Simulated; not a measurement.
# Moving the knobs of a GW run on GaAs (honeycomb monolayer)

A base run on GaAs (honeycomb monolayer), then changed inputs.

Method: G0W0 on PBE, plane waves, PAW; PAW set soft_1.

In doubt: GW ran without a cut-off Coulomb interaction for the vacuum (step 4), so the values of those runs are not to be relied on.

### Step 1. The structure

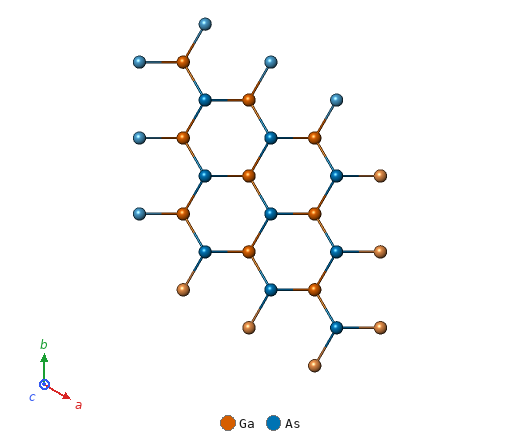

The starting structure, seen from above (gallium orange, arsenic blue). 3×3×1 cells are drawn. Some periodic images of atoms are drawn too.

The cell holds 2 atoms: 1 Ga and 1 As. Cell: a = 4.043 Å, b = 4.043 Å, c = 24.400 Å, α = 90.0°, β = 90.0°, γ = 120.0°. Vacuum lies along c.

The structure was relaxed with PBE. The runs that relaxed it are not among those shown. The Coulomb interaction is cut off across the vacuum.

### Step 2. The base run: 3×3×1 mesh, 311 empty bands, screening to 54 eV, PAW set soft_1 files

G0W0 replaces the xc potential by the self-energy, built once from these orbitals. Only a window of levels is corrected, while the sums run over the empty bands that the input names. This step takes PAW set soft_1 files.

input.yaml reads:

```yaml
crystal:
  lattice:
    - [4.0434596899, 0.0, 0.0]
    - [-2.021729845, 3.5017388106, 0.0]
    - [0.0, 0.0, 24.4]
  atoms:
    - { symbol: Ga, position: [0.3333333333, 0.6666666667, 0.4880720305] }
    - { symbol: As, position: [0.6666666667, 0.3333333333, 0.5119279695] }
  periodic: [true, true, false]
kpoints:
  mp_grid: { grid: [3, 3, 1] }
hamiltonian:
  xc: pbe
  pseudopotentials: { kind: paw, paw: { folder: soft_1 } }
scf:
  occupations: { method: fixed }
gw:
  n_empty_bands: 311
  ecut_chi: 54.0
  qp_bands: [v2, c2]
  qp_kpoints: band_edges
  screening: { model: contour_deformation }
```

The run is started by

```
$ dft run input.yaml --threads 4 --pin off --max-ram 17510MiB --backend cpu --events-out ev --progress --plain --runs-dir out
```

Numbers of over 12 decimals in the logs are rounded to 6 here.

What it wrote:

```text
Engine: dft, aarch64-unknown-linux-gnu
Pseudopotentials: kind: paw
Pseudopotential: Ga, paw, valence charge 13, recommended cutoff 420 eV (normal), soft_1/Ga.paw
Pseudopotential: As, paw, valence charge 15, recommended cutoff 420 eV (normal), soft_1/As.paw
Functional definition: PBE
  parameter kappa = 0.804
  parameter beta = 0.066725
  exchange = pbe_x(kappa = kappa, mu = beta*pi^2/3)
  correlation = pbe_c(beta = beta)
Crystal: 2 atoms, lattice volume = 345.483 Å³
Basis set: ecut = 420 eV, 6789 PW (Γ)
Bands: 18, of which v1, the nominal top of the filled ones, is band 14 counted from 1 (13 counted from 0)
Symmetry: 6 space group operations
Space group: P3m1 (ITA 156), of the structure as read, at distance tolerance 7.0e-5 Å
k-points: 3 of 9 (time reversal used)
Non-local potential: Ga, projectors of the file, l = 0: 2, l = 1: 2, l = 2: 3, l = 3: 1
Non-local potential: As, projectors of the file, l = 0: 2, l = 1: 2, l = 2: 3, l = 3: 1
PAW form: soft (Blöchl's): semilocal exchange-correlation on the pseudo side does not see the compensation charge
PAW one-centre angular grid: Ga, 590 points (default); XC on 64 Gauss nodes
PAW one-centre angular grid: As, 590 points (default); XC on 64 Gauss nodes
Initial density: superposition of atomic densities (neutral atoms: chi_scale 0, normalization atom)
Initial wavefunctions: pseudopotential atomic-orbital guess
Functional: x = pbe(κ = 0.804, μ = 0.219515), c = pbe(β = 0.066725)
SCF iter   1: F=—  HF=-8639.071820 eV  |F-HF|=—  |Δ(HF+E_count)|=         —  Δρ=1.56e-2  dr2=1.39e0  ethr=3.10e-3  ⟨swp⟩=5.7  Hψ=259  notcnv=0  defer=5
preconditioner: auto → Resta (q_TF=auto, 1.795 Å⁻¹)  ε∞=1.4  [insulator: Δε(μ)=1.229 eV  Ē_g=14.262 eV  n_scr=18 (ndim 8)  ℏωp=8.5 eV  f_vac=0.789  ε∞_Penn≈1.4  vacuum switching on, ρ_ref=1.5e-2 e/Å³]
SCF iter   2: F=—  HF=-8638.830545 eV  |F-HF|=—  |Δ(HF+E_count)|=   2.41e-1  Δρ=8.22e-3  dr2=5.27e-1  ethr=3.10e-3  ⟨swp⟩=4.3  Hψ=131  notcnv=0  defer=6
SCF iter   3: F=—  HF=-8638.758348 eV  |F-HF|=—  |Δ(HF+E_count)|=   7.22e-2  Δρ=4.69e-3  dr2=1.42e-1  ethr=1.88e-3  ⟨swp⟩=4.7  Hψ=104  notcnv=0  defer=6
SCF iter   4: F=—  HF=-8638.741560 eV  |F-HF|=—  |Δ(HF+E_count)|=   1.68e-2  Δρ=2.11e-3  dr2=2.03e-2  ethr=5.09e-4  ⟨swp⟩=2.7  Hψ=92  notcnv=0  defer=6
SCF iter   5: F=—  HF=-8638.737523 eV  |F-HF|=—  |Δ(HF+E_count)|=   4.04e-3  Δρ=6.48e-4  dr2=1.39e-3  ethr=7.24e-5  ⟨swp⟩=3.0  Hψ=95  notcnv=0  defer=6
SCF iter   6: F=—  HF=-8638.737677 eV  |F-HF|=—  |Δ(HF+E_count)|=   1.54e-4  Δρ=1.13e-4  dr2=3.06e-5  ethr=4.95e-6  ⟨swp⟩=3.3  Hψ=107  notcnv=0  defer=6
SCF iter   7: F=—  HF=-8638.737684 eV  |F-HF|=—  |Δ(HF+E_count)|=   7.40e-6  Δρ=5.09e-5  dr2=5.57e-6  ethr=1.09e-7  ⟨swp⟩=3.0  Hψ=115  notcnv=0  defer=6
SCF iter   8: F=—  HF=-8638.737689 eV  |F-HF|=—  |Δ(HF+E_count)|=   4.85e-6  Δρ=8.67e-6  dr2=2.28e-7  ethr=1.99e-8  ⟨swp⟩=3.0  Hψ=105  notcnv=0  defer=6
SCF iter   9: F=-8638.737689 eV  HF=-8638.737689 eV  |F-HF|=1.24e-8  |Δ(HF+E_count)|=   2.09e-7  Δρ=1.96e-6  dr2=1.69e-8  ethr=3.57e-10  ⟨swp⟩=11.7  Hψ=292  notcnv=0
SCF 1 converged in 9 iterations: F = -8638.737689 eV  dr2 = 1.69e-8
[...]
NSCF: frozen V_eff on 3 k-points
G₀W₀ screening: q 1/3
[... further progress lines ...]
NSCF: frozen V_eff on 1 k-points
SCF converged after 9 iterations
Free energy (F): -8638.737689 eV
Harris-Foulkes:  -8638.737689 eV  (|F-HF|=1.24e-8)
Internal energy: -8638.737689 eV  (E = F + TS)
E sigma→0 (E₀):  -8638.737689 eV
Fermi energy:    -5.100639 eV
--- Per-component energies (eV) ---
  E_band       = -665.303349
  E_kinetic    = 207.974191
  E_local      = -30888.099360  (includes V_loc(G=0)·N_el)
  E_nonlocal   = -487.204341
  E_hartree    = 15573.362019
  E_xc         = -132.491470
  E_vxc        = -127.889099  (∫ρ·V_xc dr)
  E_paw        = -4003.561853  (= ΣΔE_a)
  E_vpaw       = -516.803093  (= ΣTr[D̂ρ^β])
  E_aug_tail   = -0.000215  (compensation charges beyond the density's cutoff)
  E_ewald      = 11091.283338
  E_smearing   = -0.000000  (= −TS)
  E_closure    = -0.000000  (closes the sum)
  Σ components = -8638.737689   (vs F -8638.737689, Δ=0.00e0)
--- Band table (eV) ---
  k-point 0: bands = [... 10 lower, -16.1788, -7.5930, -5.2081, -5.2081, -4.0035, -1.7515 (-1.7516°), -0.2138, -0.1048]
  k-point 1: bands = [... 10 lower, -15.2571, -9.9780, -6.3405, -6.1788, -2.8606, -1.9402, 0.2862, 1.1096]
  k-point 2: bands = [... 10 lower, -14.4972, -11.0376, -8.2226, -5.1006, -3.3237, 0.3054, 1.3718, 1.9967]
  ° read free of the cell's end (the report's vacuum.weakly_bound_levels)
--- G₀W₀: contour deformation, 7 samples at zero and on the imaginary axis and 2 off it, 9 q-points, 311 empty bands' worth ---
  eigenvalues of the whole cell's RPA ε∞ on this k-mesh (on a slab, of 1 + 4πα/V) = 1.1207, 11.5883, 11.5883; static W/v taken at q = 0 is 0.355550
  gw.qp_kpoints: band_edges: 3 of 3 stored k-points solved, in 1 pass; an edge of the gap read off the rows below is read off those points alone
  `?` marks the rows in doubt; gw_qp.tsv's column doubts and the gw_qp event give each row's grounds
    ik  band        ε_KS         Σx   Σc(E_QP)       V_xc       Z   E_QP_lin       E_QP  E_QP is
     0    13     -5.2081   -17.2270     2.1303   -14.9004  0.6669    -5.4067    -5.4043  root
     0    14     -5.2081   -17.2270     2.1303   -14.9004  0.6669    -5.4067    -5.4043  root
     0    15     -4.0035    -9.7232    -3.8535   -14.0742  0.6745    -3.4884    -3.5060  root
     0    16     -1.7515    -3.4161    -2.7755    -6.1542  0.7151    -1.7888    -1.7889  root
     1    13     -6.3405   -16.3776     2.3634   -13.8005  0.6451    -6.5567    -6.5542  root
     1    14     -6.1788   -13.3363     1.9389   -11.1529  0.6335    -6.4283    -6.4232  root
     1    15     -2.8606    -8.2225    -3.7270   -12.2105  0.6642    -2.5956    -2.5996  root
     1    16     -1.9402    -6.1410    -3.8037   -10.0462  0.6540    -1.8374    -1.8388  root
     2    13     -8.2226   -14.9900     2.7664   -12.0267  0.5833    -8.4239    -8.4194  root ?
     2    14     -5.1006   -14.2561     1.7096   -12.3359  0.6532    -5.3142    -5.3113  root
     2    15     -3.3237    -6.5500    -3.5251   -10.2263  0.6713    -3.1711    -3.1725  root
     2    16      0.3054    -3.8005    -3.6255    -7.3068  0.6932     0.1864     0.1862  root
```

Run time: 27 s. Hardware: 4 threads of Arm Neoverse V1, shared host; peak memory 2.1 GiB; 1.7 min of CPU time.

Numbers from this step:

- bands summed: 325
- plane waves in the screening matrix: 335
- q-points in the mesh: 9
- G0W0 gap on the mesh: 1.805 eV
- k of the valence top: 0.3333, 0.3333, 0
- k of the conduction bottom: 0, 0, 0
- starting gap on the mesh: 1.097 eV
- Z at the valence top: 0.6532
- Z at the conduction bottom: 0.6745
- least direct G0W0 gap on the computed points: 1.898 eV

The gap on the mesh goes from 1.10 eV to 1.81 eV, a correction of +0.71 eV. Between the two edge states, bare exchange in place of the xc potential would open the gap by 6.27 eV, and correlation takes back 5.56 eV.

### Step 3. Variant: taller cell

The cell differs from the one that the last finished run ended in (c 24.400 → 36.400 Å).

input.yaml, the sections that differ from step 2:

```yaml
crystal:
  lattice:
    - [4.0434596899, 0.0, 0.0]
    - [-2.021729845, 3.5017388106, 0.0]
    - [0.0, 0.0, 36.4]
  atoms:
    - { symbol: Ga, position: [0.3333333333, 0.6666666667, 0.4920043282] }
    - { symbol: As, position: [0.6666666667, 0.3333333333, 0.5079956718] }
  periodic: [true, true, false]
gw:
  n_empty_bands: 464
  ecut_chi: 54.0
  qp_bands: [v2, c2]
  qp_kpoints: band_edges
  screening: { model: contour_deformation }
# kpoints, hamiltonian, scf: as in step 2
```

What it wrote:

```text
[...]
Crystal: 2 atoms, lattice volume = 515.393 Å³
Basis set: ecut = 420 eV, 10069 PW (Γ)
Bands: 18, of which v1, the nominal top of the filled ones, is band 14 counted from 1 (13 counted from 0)
[... 1 set-up line as in the run before ...]
[...]
k-points: 3 of 9 (time reversal used)
[...]
SCF iter   1: F=—  HF=-8639.072090 eV  |F-HF|=—  |Δ(HF+E_count)|=         —  Δρ=1.28e-2  dr2=1.39e0  ethr=3.10e-3  ⟨swp⟩=5.7  Hψ=260  notcnv=0  defer=5
[...]
SCF iter   9: F=-8638.737659 eV  HF=-8638.737659 eV  |F-HF|=1.42e-8  |Δ(HF+E_count)|=   5.23e-8  Δρ=1.63e-6  dr2=1.12e-8  ethr=3.57e-10  ⟨swp⟩=13.0  Hψ=309  notcnv=0
SCF 1 converged in 9 iterations: F = -8638.737659 eV  dr2 = 1.12e-8
[...]
NSCF: frozen V_eff on 3 k-points
G₀W₀ screening: q 1/3
[... further progress lines ...]
[...]
SCF converged after 9 iterations
Free energy (F): -8638.737659 eV
[...]
Internal energy: -8638.737659 eV  (E = F + TS)
E sigma→0 (E₀):  -8638.737659 eV
Fermi energy:    -5.100597 eV
[...]
--- Band table (eV) ---
  k-point 0: bands = [... 10 lower, -16.1787, -7.5929, -5.2080, -5.2080, -4.0035, -1.7514 (-1.7514°), -0.3133, -0.1047]
  k-point 1: bands = [... 10 lower, -15.2571, -9.9780, -6.3404, -6.1787, -2.8606, -1.9402, 0.2855, 1.0423]
  k-point 2: bands = [... 10 lower, -14.4972, -11.0375, -8.2225, -5.1006, -3.3236, 0.3055, 1.3718, 1.9967]
  ° read free of the cell's end (the report's vacuum.weakly_bound_levels)
[...]
0    13     -5.2080   -17.2270     2.1305   -14.9004  0.6668    -5.4065    -5.4041  root
     0    14     -5.2080   -17.2270     2.1305   -14.9004  0.6668    -5.4065    -5.4041  root
     0    15     -4.0035    -9.7231    -3.8542   -14.0742  0.6745    -3.4891    -3.5067  root
     0    16     -1.7514    -3.4156    -2.7758    -6.1532  0.7152    -1.7895    -1.7897  root
     1    13     -6.3404   -16.3776     2.3638   -13.8005  0.6451    -6.5562    -6.5537  root
     1    14     -6.1787   -13.3363     1.9376   -11.1529  0.6336    -6.4295    -6.4244  root
     1    15     -2.8606    -8.2225    -3.7275   -12.2105  0.6643    -2.5960    -2.6001  root
     1    16     -1.9402    -6.1411    -3.8043   -10.0463  0.6541    -1.8379    -1.8393  root
     2    13     -8.2225   -14.9900     2.7671   -12.0267  0.5833    -8.4232    -8.4187  root ?
     2    14     -5.1006   -14.2561     1.7079   -12.3359  0.6533    -5.3159    -5.3129  root
     2    15     -3.3236    -6.5500    -3.5263   -10.2263  0.6713    -3.1723    -3.1737  root
     2    16      0.3055    -3.8005    -3.6262    -7.3068  0.6931     0.1858     0.1856  root
```

Run time: 78 s. Hardware: 4 threads; peak memory 4.1 GiB; 5 min of CPU time.

The G0W0 gap on the mesh is 1.806 eV.

Against the base:

```
        setting  base  variant
    empty bands   311      464
cell height (Å)  24.4     36.4
```

```
                                    quantity  variant   base
                    starting gap on the mesh    1.097  1.097
                        G0W0 gap on the mesh    1.806  1.805
least direct G0W0 gap on the computed points    1.897  1.898
                        Z at the valence top    0.653  0.653
                  Z at the conduction bottom    0.675  0.674
```

### Step 4. Variant: repeated sheets, Coulomb interaction not cut

The cell differs from the one that the last finished run ended in (c 36.400 → 12.600 Å).

input.yaml, the sections that differ from step 3:

```yaml
crystal:
  lattice:
    - [4.0434596899, 0.0, 0.0]
    - [-2.021729845, 3.5017388106, 0.0]
    - [0.0, 0.0, 12.6]
  atoms:
    - { symbol: Ga, position: [0.3333333333, 0.6666666667, 0.4769013925] }
    - { symbol: As, position: [0.6666666667, 0.3333333333, 0.5230986075] }
  periodic: [true, true, true]
gw:
  n_empty_bands: 160
  ecut_chi: 54.0
  qp_bands: [v2, c2]
  qp_kpoints: band_edges
  screening: { model: contour_deformation }
# kpoints, hamiltonian, scf: as in step 3
```

What it wrote:

```text
[...]
Crystal: 2 atoms, lattice volume = 178.405 Å³
Basis set: ecut = 420 eV, 3487 PW (Γ)
Bands: 18, of which v1, the nominal top of the filled ones, is band 14 counted from 1 (13 counted from 0)
[... 1 set-up line as in the run before ...]
[...]
k-points: 3 of 9 (time reversal used)
[...]
SCF iter   1: F=—  HF=-8639.071999 eV  |F-HF|=—  |Δ(HF+E_count)|=         —  Δρ=2.18e-2  dr2=1.34e0  ethr=3.10e-3  ⟨swp⟩=5.3  Hψ=241  notcnv=0  defer=6
[...]
SCF iter   9: F=-8638.739850 eV  HF=-8638.739850 eV  |F-HF|=1.69e-9  |Δ(HF+E_count)|=   4.27e-8  Δρ=1.07e-6  dr2=1.80e-9  ethr=3.57e-10  ⟨swp⟩=4.0  Hψ=186  notcnv=0
SCF 1 converged in 9 iterations: F = -8638.739850 eV  dr2 = 1.80e-9
[...]
G₀W₀ screening: q 1/3
[... further progress lines ...]
[...]
SCF converged after 9 iterations
Free energy (F): -8638.739850 eV
[...]
Internal energy: -8638.739850 eV  (E = F + TS)
E sigma→0 (E₀):  -8638.739850 eV
Fermi energy:    -1.925522 eV
[...]
--- Band table (eV) ---
  k-point 0: bands = [... 10 lower, -13.0012, -4.4119, -2.0308, -2.0308, -0.8311, 1.4541, 3.0731, 3.0731]
  k-point 1: bands = [... 10 lower, -12.0794, -6.8000, -3.1631, -3.0008, 0.3175, 1.2485, 3.4452, 4.6729]
  k-point 2: bands = [... 10 lower, -11.3194, -7.8599, -5.0452, -1.9255, -0.1375, 3.4946, 4.5444, 5.1936]
[...]
0    13     -2.0308   -17.2644     2.1978   -14.9003  0.6799    -2.1985    -2.1971  root
     0    14     -2.0308   -17.2644     2.1978   -14.9003  0.6799    -2.1985    -2.1971  root
     0    15     -0.8311    -9.7033    -3.8618   -14.0603  0.6877    -0.3219    -0.3360  root
     0    16      1.4541    -3.2992    -2.8948    -6.1507  0.7260     1.4109     1.4108  root
     1    13     -3.1631   -16.4179     2.4287   -13.8006  0.6570    -3.3532    -3.3516  root
     1    14     -3.0008   -13.4607     2.0456   -11.1567  0.6446    -3.2642    -3.2592  root
     1    15      0.3175    -8.1941    -3.7623   -12.2126  0.6770     0.5767     0.5736  root
     1    16      1.2485    -6.1041    -3.8669   -10.0698  0.6648     1.3485     1.3472  root
     2    13     -5.0452   -15.0366     2.8295   -12.0271  0.5932    -5.2287    -5.2251  root ?
     2    14     -1.9255   -14.3559     1.8070   -12.3350  0.6653    -2.1421    -2.1395  root
     2    15     -0.1375    -6.4989    -3.5825   -10.2316  0.6839     0.0138     0.0126  root
     2    16      3.4946    -3.7673    -3.6957    -7.3260  0.7077     3.3575     3.3575  root
```

Wall time 5.6 s (4 threads); peak memory 0.78 GiB.

Against the base:

```
        setting               base  variant
    empty bands                311      160
cell height (Å)               24.4     12.6
Coulomb cut-off  across the vacuum     none
```

```
                                    quantity  variant   base
                    starting gap on the mesh    1.094  1.097
                        G0W0 gap on the mesh    1.804  1.805
least direct G0W0 gap on the computed points    1.861  1.898
                        Z at the valence top    0.665  0.653
                  Z at the conduction bottom    0.688  0.674
```

### Step 5. Results

| Quantity | Value |
| --- | --- |
| base | 1.81 eV, 27 s |
| taller cell | 1.81 eV, 78 s |
| repeated sheets, Coulomb interaction not cut | 1.80 eV, 5.6 s |

What this shows: Taller cell: the gap moves by +0.001 eV and the time by a factor of 2.9. The variant differs from the base in empty bands and cell height together, so the change can't be laid to one of them. Repeated sheets, Coulomb interaction not cut: the gap moves by −0.002 eV and the time by a factor of 0.21; such settings are too crude to quote. The variant differs from the base in empty bands, cell height and Coulomb cut-off together, so the change can't be laid to one of them. All runs here use a coarse mesh and modest cutoffs; they test settings and are not final values. The mesh in the plane is coarse for a sheet; gap and any exciton binding can still move on denser ones. The many-body steps are scalar-relativistic: spin-orbit coupling is not in them.

[Paths, hosts, dates, memory and timing lines, banners, echoed tables and standing remarks are left out of the program output.]

[Logs are printed without paths, hosts, clocks, repeated set-up lines and the standing remarks that a program may print on its own settings, such as how far it seeks lower states.]

[Runs of the session that timed out or met a known fault of the program may be left out.]

[Cells called generated may have been cut or substituted from an entry of the Crystallography Open Database or the Materials Project.]

[Hosts, paths, dates, database ids (printed as entryN), source tags and the programs' standing remarks are cut or masked in the printed files.]
